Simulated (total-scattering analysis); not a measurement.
# The surroundings of an atom in liquid Zr

1000 atoms of liquid Zr at 2520 K were simulated by classical molecular dynamics, EAM Zr potential (Mendelev and Ackland, Philos. Mag. Lett. 87, 349 (2007)). The density is 5.92 g/cm³. All curves are averages over 8.4 ps. How it was made: 1000 atoms placed at random at 6.06 g/cm³, melted at 2870 K for 8 ps, cooled at 50 K/ps.

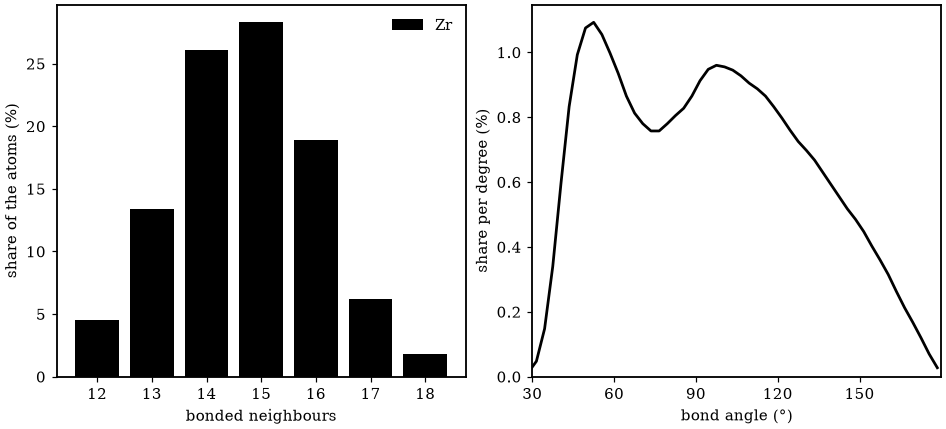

Two atoms count as bonded up to 4.58 Å for Zr–Zr, the first minimum of their pair function. Zr atoms have 14 or 15 neighbours about equally often (26 and 28 %; 14.69 on average). The angles between two bonds at an atom cluster around 52° and 98°.

Run time: 1.9 min on 1 thread of Arm Neoverse V1, shared host (LAMMPS, dynamics of 50277 steps in all, Zr, 1000 atoms).
